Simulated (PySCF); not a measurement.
Run report: Te²⁶⁺, atomic calculation

System: Te²⁶⁺, configuration 1s2 2s2 2p6 3s2 3p6 3d8, multiplicity 3.
Method: unrestricted HF, even-tempered 17s11p8d4f3g, non-relativistic, point nucleus (PySCF).

**Summary**

| quantity | value |
| --- | --- |
| outcome | converged |
| total energy | −6247.9119 hartree |
| kinetic energy | 6247.7369 hartree |
| −E/T (1 by the virial theorem at the basis-set limit) | 1.0000 |
| ⟨S²⟩ | 2.000 |
| ⟨L²⟩ | 12.00 |
| SCF iterations | 4 |
| hardware | 1 CPU thread, shared host |
| CPU time | 11 s (integrals apart) |

**Remarks**

Relativity is left out, which matters for an atom this heavy.

**The input**
```python
from pyscf import gto, scf, dft, mp, cc
mol = gto.M(atom="Te 0 0 0", charge=26, spin=2, symmetry="D2h",
            basis=gto.etbs([(0, 17, 3.4, 2.5), (1, 11, 4.4, 2.5), (2, 8, 4.4, 2.5), (3, 4, 20, 2.7), (4, 3, 30, 2.7)]))
mf = scf.UHF(mol)
mf.irrep_nelec = {'Ag': (5, 3), 'B1g': (1, 1), 'B2g': (1, 1), 'B3g': (1, 1), 'B1u': (2, 2), 'B2u': (2, 2), 'B3u': (2, 2)}
mf.kernel()
```

The script is an equivalent of what the driver set up; the driver started from orbitals of its own, so the log can be shorter than this script's would be, and it computed the properties (radii, ⟨L²⟩, response) afterwards. It held the occupations shell by shell, which the script's counts by irreducible representation don't always enforce.

**The program's output (extracts)**
```
damping factor = 0
level_shift factor = 0
DIIS = <class 'pyscf.scf.diis.CDIIS'>
diis_start_cycle = 1
diis_space = 10
diis_damp = 0
SCF conv_tol = 1e-09
SCF conv_tol_grad = None
number electrons alpha = 14  beta = 12
cycle= 1 E= -6247.91189247036  delta_E= -0.0106  |g|= 0.0474  |ddm|= 0.013
cycle= 2 E= -6247.91192433673  delta_E= -3.19e-05  |g|= 0.00278  |ddm|= 0.000822
cycle= 3 E= -6247.91192445362  delta_E= -1.17e-07  |g|= 2.66e-05  |ddm|= 5.49e-05
cycle= 4 E= -6247.91192445362  delta_E= -6.37e-12  |g|= 1.47e-06  |ddm|= 7.36e-07
converged SCF energy = -6247.91192445362  <S^2> = 2.0003231  2S+1 = 3.0002154
```

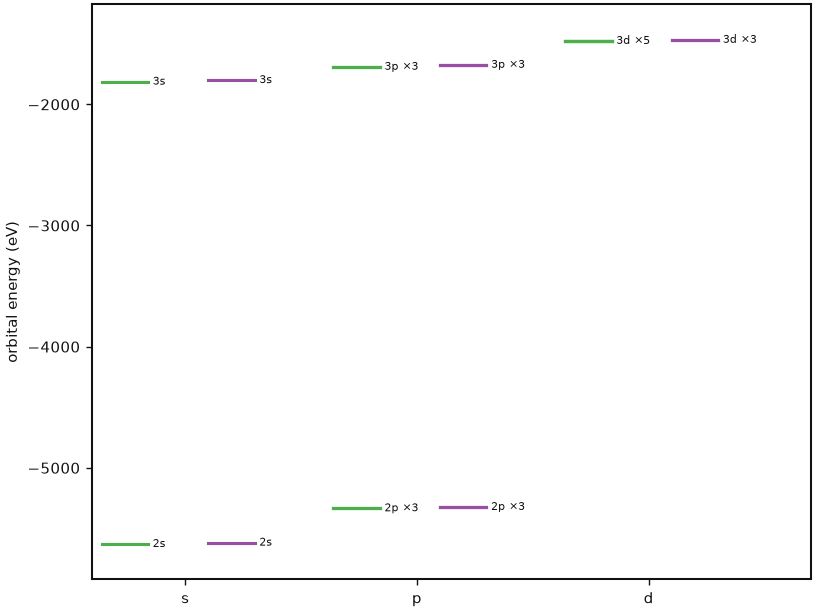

Fig. 1: Orbital energies of the mean field, from the top down to −5630 eV, by angular momentum, α spin at the left of each column and β at the right; ×n counts the orbitals under one label. The highest filled orbital is 3d β at −1467 eV, the lowest empty one d β at −1380 eV.

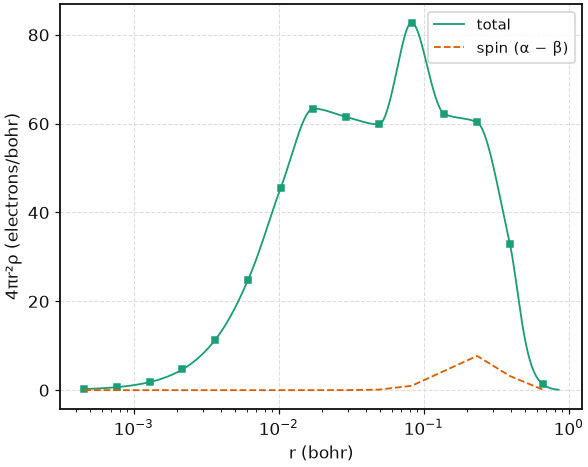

Fig. 2: Spherically averaged radial density 4πr²ρ of the mean field and its spin part; markers are the stored points, which are sparse, and the line is a monotone interpolation between them. The largest stored value is 82.8 electrons/bohr at r = 0.083 bohr. Root-mean-square radii of the shells: 1s 0.0338, 2p 0.118, 2s 0.136, 3d 0.303, 3p 0.337, 3s 0.346 bohr.
